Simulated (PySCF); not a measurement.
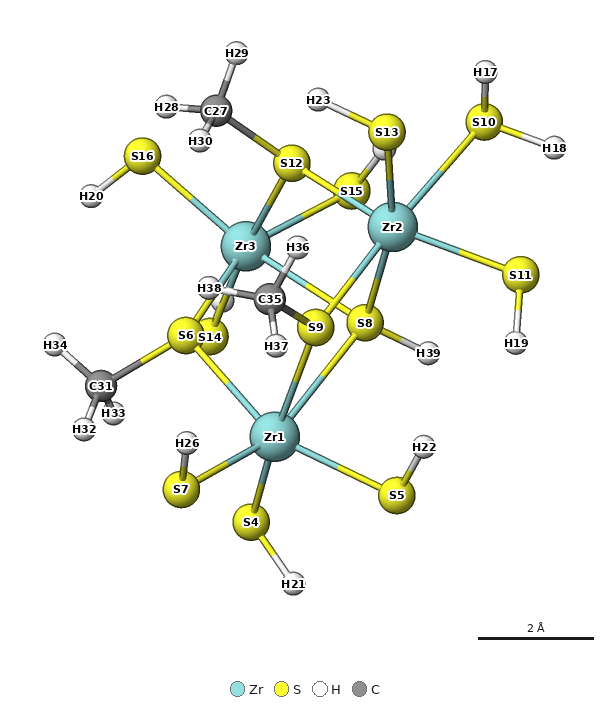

Fig. 1: The input geometry (ball-and-stick view, seen at a tilt; atoms are numbered from 1 in the order of the input). Sticks mark near contacts. Bond lengths as drawn: C–H 1.09 Å, C–S 1.82 to 1.83 Å, H–S 1.32 to 1.33 Å and S–Zr 2.39 to 2.89 Å.

Run report: C3H20S13Zr3, NMR shielding calculation

- system: C3H20S13Zr3
- method: GIAO KT3/pcSseg-1 Zr:def2-SVP NMR shielding, non-relativistic, gas phase (PySCF 2.14.0)

The geometry comes from this level: GFN1-xTB. Figures and captions count atoms from 1; the log counts them from 0 in places.

The input
```
{"job": {"kind": "nmr", "xc": "KT3", "basis": {"default": "pcSseg-1", "Zr": "def2-SVP"}, "pop": false}, "charge": 0, "multiplicity": 1}
Zr    -2.387259    -1.126426    -0.465000
Zr     1.846372    -1.242990    -0.701639
Zr    -0.124507     2.609518    -0.561455
S     -4.185223     0.043375    -1.518283
S     -2.295662    -2.822740    -2.184097
S     -1.659706     1.018178     0.742242
S     -3.647570    -2.045455     1.361338
S     -0.164503     0.005257    -1.820628
S     -0.104581    -2.206666     0.426094
S      3.922952    -0.098159    -2.166901
S      2.121187    -2.754617    -2.546787
S      1.842650     1.070439     0.288613
S      3.558422    -2.081583     0.773174
S     -2.067782     3.726004    -1.397261
S      1.316894     3.216837    -2.399951
S      0.451317     4.148321     1.191014
H      4.868642    -0.631873    -1.410887
H      4.089162    -0.974370    -3.142871
H      1.129343    -3.634768    -2.513312
H     -0.665804     4.852244     1.344629
H     -4.773680    -0.879681    -2.270878
H     -1.190108    -3.481613    -1.837057
H      3.539334    -1.339632     1.870965
H     -1.611274     4.822948    -1.991568
H      2.370877     2.441627    -2.141923
H     -2.716142    -2.678880     2.069670
C      2.234155     1.208523     2.066226
H      1.816700     2.144431     2.439756
H      3.315468     1.217901     2.198410
H      1.803851     0.374753     2.621469
C     -3.175248     1.842378     1.344617
H     -3.853370     1.085903     1.742994
H     -3.666468     2.382077     0.534341
H     -2.903143     2.540821     2.134869
C      0.249518    -3.009297     2.025395
H      1.320649    -3.210467     2.098835
H     -0.302894    -3.946014     2.076560
H     -0.056703    -2.359488     2.844224
H     -0.251218    -0.206565    -3.127372
```

The first line tells a small driver script what to run in PySCF; the rest is the geometry in Å.

Run on 2 CPU threads, shared host.

Launched with:
```bash
OMP_NUM_THREADS=2 python <driver script> task.json out
```

What the program printed
```
start: PBE on a coarse grid of 159069 points
cycle   1  E = -5418.6982434032  dE =  6.545e+00  |g| = 8.953e+00  |ddm| = 1.119e+01
cycle   2  E = -5193.8541603171  dE =  2.248e+02  |g| = 1.551e+01  |ddm| = 1.808e+02
cycle   3  E = -5380.2512285451  dE = -1.864e+02  |g| = 1.248e+01  |ddm| = 1.798e+02
cycle   4  E = -5393.1128295132  dE = -1.286e+01  |g| = 1.059e+01  |ddm| = 2.408e+01
cycle   5  E = -5341.2402946611  dE =  5.187e+01  |g| = 1.347e+01  |ddm| = 2.529e+01
cycle   6  E = -5440.6619141237  dE = -9.942e+01  |g| = 2.011e+00  |ddm| = 1.813e+01
cycle   7  E = -5425.7948494401  dE =  1.487e+01  |g| = 6.886e+00  |ddm| = 9.488e+00
cycle   8  E = -5431.4806495546  dE = -5.686e+00  |g| = 5.201e+00  |ddm| = 7.973e+00
cycle   9  E = -5436.4082134287  dE = -4.928e+00  |g| = 3.612e+00  |ddm| = 6.261e+00
cycle  10  E = -5439.7528095935  dE = -3.345e+00  |g| = 2.164e+00  |ddm| = 5.269e+00
cycle  11  E = -5441.4913072458  dE = -1.738e+00  |g| = 1.250e+00  |ddm| = 4.161e+00
cycle  12  E = -5441.9636291228  dE = -4.723e-01  |g| = 4.359e-01  |ddm| = 2.190e+00
cycle  13  E = -5442.0007594047  dE = -3.713e-02  |g| = 2.795e-01  |ddm| = 9.990e-01
cycle  14  E = -5442.0230161470  dE = -2.226e-02  |g| = 9.801e-02  |ddm| = 4.659e-01
cycle  15  E = -5442.0252195876  dE = -2.203e-03  |g| = 5.128e-02  |ddm| = 1.936e-01
cycle  16  E = -5442.0259614296  dE = -7.418e-04  |g| = 2.014e-02  |ddm| = 8.557e-02
cycle  17  E = -5442.0260562101  dE = -9.478e-05  |g| = 1.022e-02  |ddm| = 4.044e-02
cycle  18  E = -5442.0260876548  dE = -3.144e-05  |g| = 2.390e-03  |ddm| = 1.609e-02
final grid: 307422 points
cycle  19  E = -5483.8359081264  dE = -8.032e-02  |g| = 4.492e-01  |ddm| = 1.077e+00
cycle  20  E = -5483.7714098635  dE =  6.450e-02  |g| = 5.160e-01  |ddm| = 1.046e+00
cycle  21  E = -5483.7030584388  dE =  6.835e-02  |g| = 7.149e-01  |ddm| = 1.509e+00
cycle  22  E = -5483.8516403137  dE = -1.486e-01  |g| = 5.802e-02  |ddm| = 7.818e-01
cycle  23  E = -5483.8523375360  dE = -6.972e-04  |g| = 3.522e-02  |ddm| = 1.173e-01
cycle  24  E = -5483.8526026784  dE = -2.651e-04  |g| = 2.083e-02  |ddm| = 5.742e-02
cycle  25  E = -5483.8527239731  dE = -1.213e-04  |g| = 6.444e-03  |ddm| = 2.922e-02
cycle  26  E = -5483.8527395357  dE = -1.556e-05  |g| = 1.642e-03  |ddm| = 9.963e-03
cycle  27  E = -5483.8527363093  dE =  3.226e-06  |g| = 4.209e-04  |ddm| = 2.849e-03
cycle  28  E = -5483.8527368431  dE = -5.338e-07  |g| = 2.606e-04  |ddm| = 9.347e-04
cycle  29  E = -5483.8527362859  dE =  5.572e-07  |g| = 1.666e-04  |ddm| = 4.794e-04
cycle  30  E = -5483.8527344762  dE =  1.810e-06  |g| = 6.594e-05  |ddm| = 2.666e-04
converged SCF energy = -5483.8527344762

GIAO shielding tensors (ppm)
atom      isotropic    diamagn.    paramagn.     s11        s22        s33       span
  0 Zr         nan         nan         nan        nan        nan        nan        nan
  1 Zr         nan         nan         nan        nan        nan        nan        nan
  2 Zr         nan         nan         nan        nan        nan        nan        nan
  3 S      229.437    1063.301    -833.864   -478.034    435.877    730.467   1208.501
  4 S      336.374    1064.773    -728.399    -56.286    427.194    638.215    694.501
  5 S      401.767    1070.476    -668.709    118.314    538.901    548.086    429.772
  6 S      368.389    1063.094    -694.706   -104.660    528.713    681.113    785.773
  7 S      563.225    1070.722    -507.497    458.286    556.237    675.153    216.867
  8 S      288.042    1072.288    -784.246   -156.209    484.573    535.764    691.973
  9 S      649.890    1060.847    -410.956    519.833    658.541    771.297    251.464
 10 S      240.960    1064.993    -824.032   -385.935    497.023    611.793    997.728
 11 S      406.202    1071.187    -664.985    171.503    510.672    536.432    364.929
 12 S      297.548    1065.707    -768.159   -349.081    562.347    679.378   1028.459
 13 S      265.191    1063.714    -798.523   -371.565    445.406    721.732   1093.296
 14 S      316.410    1063.777    -747.367   -114.246    436.047    627.428    741.674
 15 S      357.339    1063.254    -705.915   -167.474    544.841    694.650    862.124
 16 H       27.948      30.221      -2.273     21.502     25.068     37.274     15.773
 17 H       29.184      30.509      -1.325     24.154     24.910     38.488     14.334
 18 H       25.202      34.138      -8.935     22.865     25.511     27.231      4.367
 19 H       26.214      31.055      -4.841     22.747     26.428     29.467      6.720
 20 H       25.516      30.097      -4.581     23.428     24.507     28.613      5.185
 21 H       27.729      37.219      -9.490     24.393     28.269     30.525      6.132
 22 H       26.526      36.519      -9.993     24.565     25.938     29.074      4.509
 23 H       26.025      29.960      -3.935     24.174     24.871     29.031      4.857
 24 H       27.244      35.622      -8.378     23.156     27.461     31.117      7.960
 25 H       28.025      35.362      -7.337     25.313     28.632     30.129      4.816
 26 C      155.387     254.531     -99.144    137.789    150.159    178.214     40.426
 27 H       28.081      33.416      -5.335     22.679     26.930     34.636     11.957
 28 H       28.948      32.252      -3.304     24.935     26.801     35.107     10.172
 29 H       29.008      37.449      -8.441     25.209     27.979     33.837      8.628
 30 C      149.102     251.506    -102.403    133.205    142.256    171.847     38.642
 31 H       28.027      31.523      -3.496     23.406     26.693     33.981     10.576
 32 H       28.261      31.666      -3.405     24.928     26.775     33.078      8.150
 33 H       28.534      31.847      -3.313     24.136     26.853     34.611     10.475
 34 C      148.209     253.346    -105.137    114.623    148.787    181.218     66.596
 35 H       28.418      33.262      -4.844     23.739     27.847     33.667      9.929
 36 H       28.603      31.220      -2.617     23.909     26.554     35.345     11.436
 37 H       28.560      35.327      -6.766     25.412     26.807     33.462      8.050
 38 H       28.790      38.095      -9.304     25.031     25.755     35.585     10.553
```

Summary

| quantity | value |
| --- | --- |
| outcome | converged |
| total energy | −5483.852734 hartree |
| HOMO | −5.63 eV |
| LUMO | −3.74 eV |
| dipole moment | 6.54 D |
| wall time | 1.8 min (CPU time 3.5 min) |
| peak memory | 1.4 GiB |

Notes

Spin–orbit coupling is left out, which matters for the heavy atoms.

Hardware: 2 threads of Arm Neoverse N1. The machine was shared with other jobs.
